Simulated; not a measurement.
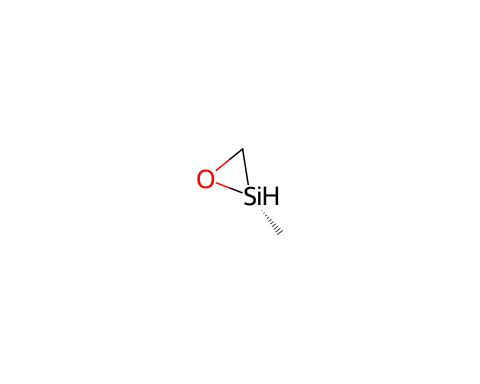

Simulated data, not a measurement (program: the program).

A structural formula.

Q: Transcribe the drawing into SMILES.

A: C[Si@H]1CO1

Q: Give the formula, hydrogens included.

A: C2H6OSi.

Q: An optimisation with PBE0-D4/def2-TZVP gave a structure of which point group?

A: C1.

Run time: the PBE0-D4/def2-TZVP relaxation behind this (10 atoms in its input) took 23 s of wall time on 2 threads of Arm Neoverse V2. The host was shared with other jobs. The program was a development build.
